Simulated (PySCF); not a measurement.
```tsv
atom	x (Å)	y (Å)	z (Å)
C	-3.0770	0.3317	0.2400
C	-2.1454	-0.8235	0.3122
C	-0.8120	-0.7099	0.3843
C	-0.0065	-1.8752	0.4507
N	0.6431	-2.8183	0.5100
O	-0.1921	0.5013	0.3886
Si	1.3423	0.9769	0.5793
O	2.2073	0.1659	-0.5891
C	3.4757	0.3712	-0.8555
O	4.1699	1.1857	-0.3293
H	-2.5247	1.2672	0.2376
H	-3.7564	0.3157	1.0918
H	-3.6839	0.2657	-0.6626
H	-2.5737	-1.8151	0.3053
H	1.2049	2.3794	0.2476
H	1.8982	0.6088	1.8719
H	3.8232	-0.3155	-1.6466
```

Geometry: GFN2-xTB.

These are results of PBE0/pcSseg-1, SCF density, gas phase, non-relativistic in PySCF 2.14.0, not measurements.

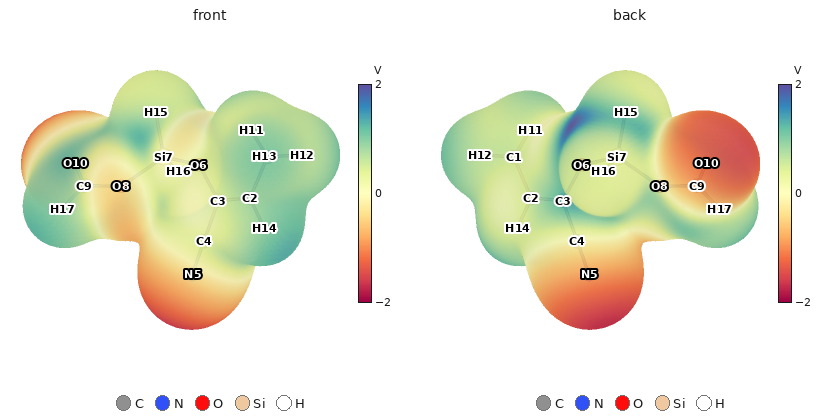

C$_{5}$H$_{7}$NO$_{3}$Si (SMILES C/C=C(/C#N)O[SiH2]OC=O). The molecular electrostatic potential painted on the density surface at 0.002 e/bohr³, seen from the front and from behind; red is negative and blue positive.

Q: Describe the electrostatic potential map.

A: The most negative region (about −1.6 V, or −37 kcal/mol for a unit charge) lies over N5, the most positive (about +1.7 V, or +39 kcal/mol for a unit charge) over Si7. N5 is a likely acceptor of a hydrogen bond.

Q: What dipole moment does the calculation give?

A: Its dipole moment is 4.01 D.

The PBE0/pcSseg-1 NMR shielding run behind this (17 atoms in its input) took 71 s of wall time on one thread of Arm Neoverse V1, with a peak memory of 0.91 GiB. The host was shared with other jobs.
